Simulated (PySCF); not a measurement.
C$_{4}$H$_{7}$BO

```csv
atom,x (Å),y (Å),z (Å)
B,2.4867,-0.3103,0.0555
O,1.5526,0.4376,-0.5296
C,0.2259,0.3404,-0.3254
C,-0.8210,1.0010,-0.8243
C,-1.8182,0.2051,-0.0234
C,-0.6020,-0.5633,0.5563
H,2.2277,-1.1572,0.8342
H,3.5886,-0.0671,-0.2590
H,-0.9435,1.8005,-1.5293
H,-2.5028,-0.4032,-0.6119
H,-2.3854,0.7782,0.7079
H,-0.5649,-1.6213,0.3050
H,-0.4480,-0.4399,1.6264
```

Geometry: GFN2-xTB.

These are results of PySCF, B3LYP/def2-SVPD, SCF density, gas phase, not measurements.

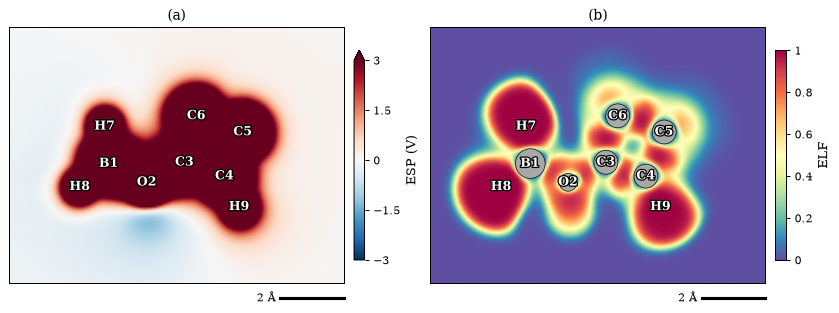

Figure 1. (a) electrostatic potential; (b) ELF on the plane of atoms C3, C4 and H9. Grey discs cover the atomic cores in the ELF map.

Question: What does the map show?

Answer:
- The section cuts through B, O, C and H sites.
- B–O (1.33 Å): the ELF peaks at about 0.90 between the atoms: a polar covalent bond.
- C–C (1.33 Å): the ELF peaks at about 0.90 between the atoms (a multiple bond).
- C–O (1.35 Å): the ELF peaks at about 0.90 between the atoms: a shared but strongly polarised pair.
- C–H (1.07 Å): the ELF climbs to about 1 towards the hydrogen, as it does in any bond to H (a covalent bond by its length).
- C–C (1.51 Å): the ELF peaks at about 0.95 between the atoms, as expected for localised, covalent bonding.
- The ELF also peaks beside O2, away from the bonds: lone-pair regions.
- In this plane, outside the dense part of the molecule, the potential is most negative (−1.3 V) near O2.

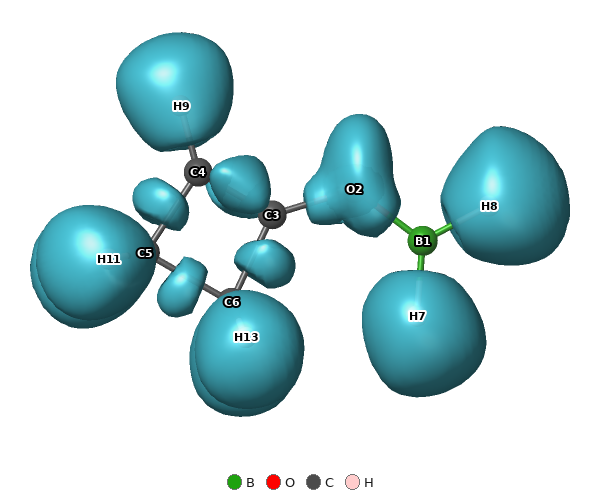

Figure 2. Isosurface of the electron localisation function at 0.75 (cyan), seen across its widest extent. Only the valence region is drawn (cores and ρ < 0.01 e/Å³ removed).

Question: Where are the electrons localised?

Answer: The surface consists of four regions between bonded C–C atoms (shared pairs), seven regions around hydrogen nuclei and one region on O in which the atom's valence shell and bonds are merged.

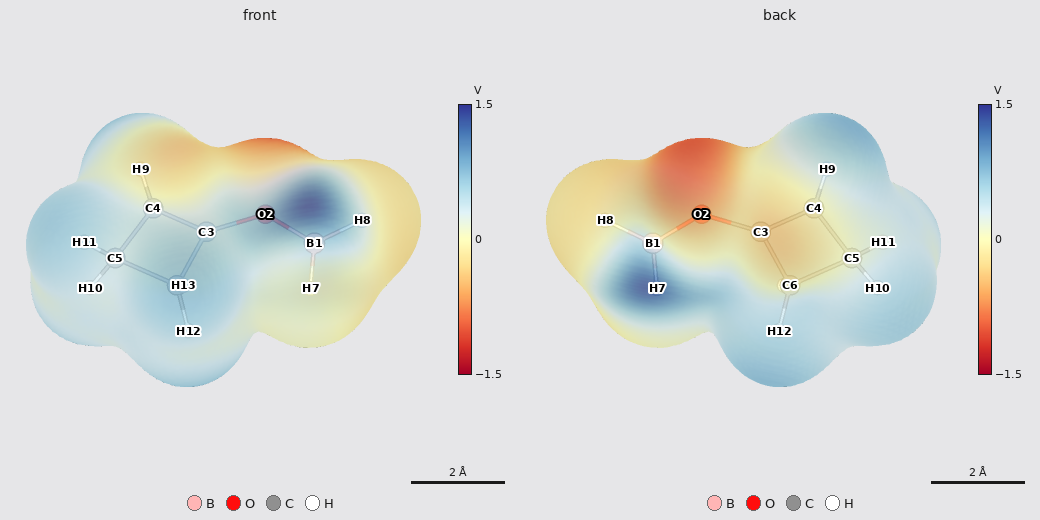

Figure 3. The molecular electrostatic potential painted on the density surface at 0.002 e/bohr³, seen from the front and from behind; red is negative and blue positive.

Question: Which sites attract a positive test charge, and which a negative one?

Answer: A positive charge is drawn to the negative regions and a negative charge to the positive ones. The most negative region (about −1.0 V) lies over O2, the most positive (about +1.3 V) over B1.

Timing: the TDDFT B3LYP/def2-SVPD run behind this (13 atoms in its input) took 47 s on one thread of Arm Neoverse N1, with a peak memory of 0.71 GiB. The host was shared with other jobs.
